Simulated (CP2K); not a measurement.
**IPEA1-xTB run of CH6AlOSi (SMILES [CH3][Al][O][SiH3])**

Aim: the energy change on altering one bond length of CH6AlOSi at IPEA1-xTB, from 2 runs. 

The results are computed with CP2K 2026.2.

2 further runs of the same task are left out: 2 set aside as unsound or not needed.

### 1 Starting point

CH6AlOSi: 10 atoms, total charge 0, spin state doublet. SMILES: `[CH3][Al][O][SiH3]`. Geometry: relaxed at PBE0-D4/def2-TZVP. This is one conformer, not always the lowest.

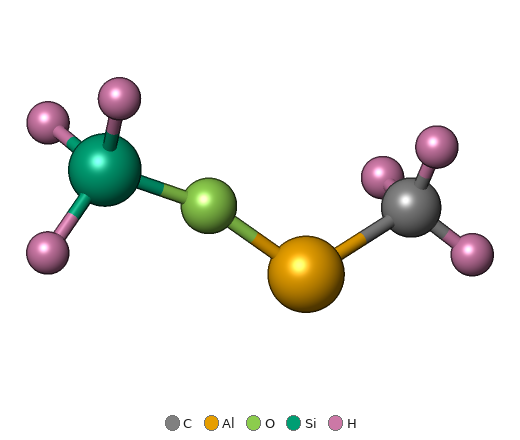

The structure, seen from a chosen angle (carbon grey, aluminium amber, oxygen green, silicon teal, hydrogen pink).

### 2 Energy and forces at IPEA1-xTB

The input, job.inp:

```
&GLOBAL
 PROJECT job
 RUN_TYPE ENERGY_FORCE
 PRINT_LEVEL MEDIUM
&END GLOBAL

&FORCE_EVAL
 METHOD Quickstep
 &DFT
  MULTIPLICITY 2
  LSD T
  &QS
   METHOD XTB
   EPS_DEFAULT 1.0E-10
   &XTB
    GFN_TYPE TBLITE
    &TBLITE
     METHOD IPEA1
    &END TBLITE
    CHECK_ATOMIC_CHARGES F
   &END XTB
  &END QS
  &POISSON
   PERIODIC NONE
   POISSON_SOLVER ANALYTIC
  &END POISSON
  &SCF
   SCF_GUESS ATOMIC
   EPS_SCF 1.0E-06
   MAX_SCF 150
   ADDED_MOS 2
   &DIAGONALIZATION
    ALGORITHM STANDARD
   &END DIAGONALIZATION
   &MIXING
    METHOD DIRECT_P_MIXING
    ALPHA 0.4
   &END MIXING
  &END SCF
  &PRINT
   &MOMENTS
    PERIODIC F
    REFERENCE COM
    MAX_MOMENT 1
   &END MOMENTS
   &MO ON
    ENERGIES T
    OCCUPATION_NUMBERS T
    NDIGITS 6
    &EACH
     QS_SCF 0
    &END EACH
    ADD_LAST NUMERIC
   &END MO
   &HIRSHFELD OFF
   &END HIRSHFELD
  &END PRINT
 &END DFT
 &SUBSYS
  &CELL
   ABC 10.7 13.6 12.7
   PERIODIC NONE
  &END CELL
  &COORD
   C      0.243800     1.981800    -1.341400
   Al     1.086500     0.300600    -0.766100
   O      0.194200    -0.660700     0.309100
   Si    -0.287900    -1.859400     1.294000
   H     -0.701000     1.751800    -1.844500
   H      0.014800     2.586100    -0.457700
   H      0.869800     2.566000    -2.016900
   H      0.686800    -2.984600     1.283800
   H     -1.611000    -2.377800     0.854700
   H     -0.413000    -1.355000     2.687900
  &END COORD
  &TOPOLOGY
   &CENTER_COORDINATES
   &END CENTER_COORDINATES
  &END TOPOLOGY
 &END SUBSYS
 &PRINT
  &FORCES ON
  &END FORCES
 &END PRINT
&END FORCE_EVAL
```

Run with:

```
$ OMP_NUM_THREADS=1 cp2k.psmp -i job.inp -o job.out
```

Log:

```text
CP2K| version string:                                       CP2K version 2026.2
[...]
 GLOBAL| Method name                                                        CP2K
[...]
 GLOBAL| Run type                                                   ENERGY_FORCE
[...]
                             - Atoms:                                         10
[...]
                             - Spherical basis functions:                     40
[...]
 Number of electrons:                                                         12
[...]
  *** SCF run converged in    20 steps ***
[...]
  Fermi energy:                                                -0.33209405307177
[...]
 TB_DIPOLE| Moment [Debye]          1.24016635       2.38906408      -2.13698395
 TB_DIPOLE| Derivative [a.u.]       0.00000000       0.00000000       0.00000000
[...]
 ENERGY| Total FORCE_EVAL ( QS ) energy [hartree]            -13.821307649283808
 FORCES| Atomic forces [hartree/bohr]
 FORCES|   Atom     x               y               z               |f|
 FORCES|      1 -7.99227566E-03  1.30032804E-02 -3.77212697E-03   1.57222999E-02
 FORCES|      2  2.01784843E-02 -7.68889426E-03 -6.15933067E-03   2.24550146E-02
 FORCES|      3 -1.01110871E-02 -2.09658118E-02  1.81768464E-02   2.95329831E-02
 FORCES|      4 -4.70214495E-03 -9.09319296E-04  3.18230343E-03   5.75013772E-03
 FORCES|      5 -4.47423587E-03 -2.38578204E-03 -3.49619621E-03   6.15906896E-03
 FORCES|      6  1.86928755E-04  2.96649418E-03  5.41174503E-03   6.17430274E-03
 FORCES|      7  2.23092780E-03  5.56949329E-03 -4.45587794E-03   7.47336220E-03
 FORCES|      8 -1.34266753E-02  1.36876889E-02  1.17588670E-03   1.92096629E-02
 FORCES|      9  1.69762660E-02  5.11718197E-03  7.16286033E-03   1.91229111E-02
 FORCES|     10  1.13381191E-03 -8.39433139E-03 -1.72261101E-02   1.91960725E-02
 FORCES| Sum    -2.58040117E-16  2.27248775E-16 -1.04083409E-17
 FORCES| Total atomic force                                       3.43998607E-16
[...]
```

Wall time 0.9 s (1 thread of Intel Xeon 6975P-C (Granite Rapids), shared host); peak memory 0.19 GiB.

### 3 The distorted shape, same level

The input, run.inp:

```
&GLOBAL
  PROJECT run
  RUN_TYPE ENERGY_FORCE
  PRINT_LEVEL MEDIUM
&END GLOBAL
&FORCE_EVAL
  METHOD Quickstep
  &DFT
    CHARGE 0
    MULTIPLICITY 2
    SPIN_POLARIZED T
    &QS
      METHOD XTB
      EPS_DEFAULT 1.0E-10
      &XTB
        GFN_TYPE TBLITE
        &TBLITE
          METHOD IPEA1
        &END TBLITE
        CHECK_ATOMIC_CHARGES F
      &END XTB
    &END QS
    &POISSON
      PERIODIC NONE
      POISSON_SOLVER ANALYTIC
    &END POISSON
    &SCF
      SCF_GUESS ATOMIC
      EPS_SCF 1.0E-06
      MAX_SCF 150
      ADDED_MOS 2
      &DIAGONALIZATION
        ALGORITHM STANDARD
      &END DIAGONALIZATION
      &MIXING
        METHOD DIRECT_P_MIXING
        ALPHA 0.4
      &END MIXING
    &END SCF
    &PRINT
      &MOMENTS
        PERIODIC F
        REFERENCE COM
        MAX_MOMENT 1
      &END MOMENTS
      &MO ON
        ENERGIES T
        OCCUPATION_NUMBERS T
        NDIGITS 6
        &EACH
          QS_SCF 0
        &END EACH
        ADD_LAST NUMERIC
      &END MO
      &HIRSHFELD OFF
      &END HIRSHFELD
    &END PRINT
  &END DFT
  &SUBSYS
    &CELL
      ABC [angstrom] 10.9 14 13
      PERIODIC NONE
    &END CELL
    &COORD
      C      0.412531     2.401336    -1.686108
      Al     1.255231     0.720136    -1.110808
      O      0.362931    -0.241164    -0.035608
      Si    -0.287900    -1.859400     1.294000
      H     -0.532269     2.171336    -2.189208
      H      0.183531     3.005636    -0.802408
      H      1.038531     2.985536    -2.361608
      H      0.686800    -2.984600     1.283800
      H     -1.611000    -2.377800     0.854700
      H     -0.413000    -1.355000     2.687900
    &END COORD
    &TOPOLOGY
      &CENTER_COORDINATES
      &END CENTER_COORDINATES
    &END TOPOLOGY
  &END SUBSYS
  &PRINT
    &FORCES ON
    &END FORCES
  &END PRINT
&END FORCE_EVAL
```

Run with:

```
$ OMP_NUM_THREADS=1 cp2k.psmp -i run.inp -o run.out
```

Log:

```text
CP2K| version string:                                       CP2K version 2026.2
[...]
 GLOBAL| Method name                                                        CP2K
[...]
 GLOBAL| Run type                                                   ENERGY_FORCE
[...]
                             - Atoms:                                         10
[...]
                             - Spherical basis functions:                     40
[...]
 Number of electrons:                                                         12
[...]
  *** SCF run converged in    29 steps ***
[...]
  Fermi energy:                                                -0.31479021225120
[...]
 TB_DIPOLE| Moment [Debye]          0.44023757       0.37706331      -0.48116568
 TB_DIPOLE| Derivative [a.u.]       0.00000000       0.00000000       0.00000000
[...]
 ENERGY| Total FORCE_EVAL ( QS ) energy [hartree]            -13.723931054108698
 FORCES| Atomic forces [hartree/bohr]
 FORCES|   Atom     x               y               z               |f|
 FORCES|      1 -6.48227493E-03  1.31223008E-02 -4.66536433E-03   1.53616500E-02
 FORCES|      2  4.69932006E-03 -2.12361402E-02  1.05873320E-02   2.41898503E-02
 FORCES|      3 -2.90217750E-02 -8.81977410E-02  6.88444726E-02   1.15588349E-01
 FORCES|      4  1.89775274E-02  5.66424186E-02 -4.44043908E-02   7.44329232E-02
 FORCES|      5 -4.13729699E-03 -2.15729326E-03 -3.32938176E-03   5.73200868E-03
 FORCES|      6  2.23380843E-04  2.82593448E-03  4.99173996E-03   5.74049410E-03
 FORCES|      7  1.64832653E-03  5.69872572E-03 -4.22819820E-03   7.28492383E-03
 FORCES|      8 -1.25084637E-02  2.32419489E-02 -4.74160285E-03   2.68166487E-02
 FORCES|      9  2.24462968E-02  1.28245552E-02  2.60164693E-03   2.59821866E-02
 FORCES|     10  4.15495902E-03 -2.76470919E-03 -2.56562535E-02   2.61371506E-02
 FORCES| Sum    -1.38777878E-16 -1.71303943E-16  4.16333634E-17
 FORCES| Total atomic force                                       2.24360597E-16
[...]
```

Wall time 0.92 s (1 thread of Intel Xeon 6975P-C (Granite Rapids), shared host); peak memory 0.19 GiB.

### 4 What came out

Level: IPEA1-xTB.

| quantity | value |
| --- | --- |
| first shape: total energy | -13.82131 Eh |
| first shape: dipole moment (from atomic charges alone) | 3.44 D |
| first shape: HOMO energy (highest over α and β) | -9.25 eV |
| first shape: LUMO energy (lowest over α and β) | -8.82 eV |
| first shape: largest force on an atom | 1.519 eV/Å |
| distorted shape: total energy | -13.72393 Eh |
| distorted shape: dipole moment (from atomic charges alone) | 0.75 D |
| distorted shape: HOMO energy (highest over α and β) | -8.75 eV |
| distorted shape: LUMO energy (lowest over α and β) | -8.38 eV |
| distorted shape: largest force on an atom | 5.944 eV/Å |
| energy change with the O3–Si4 bond stretched from 1.625 to 2.193 Å | 2.650 eV |

In words: With the O3–Si4 bond stretched from 1.625 to 2.193 Å the energy rises by 2.65 eV (61 kcal/mol). The first shape isn't relaxed at this level, so the change isn't measured from a minimum. The largest force (first shape) is 1.52 eV/Å: the shape isn't a stationary point for this species at this level. The dipole (first shape) comes from point charges on the atoms alone, without atomic dipoles, so it is partial. The dipole (distorted shape) comes from point charges on the atoms alone, without atomic dipoles, so it is partial.
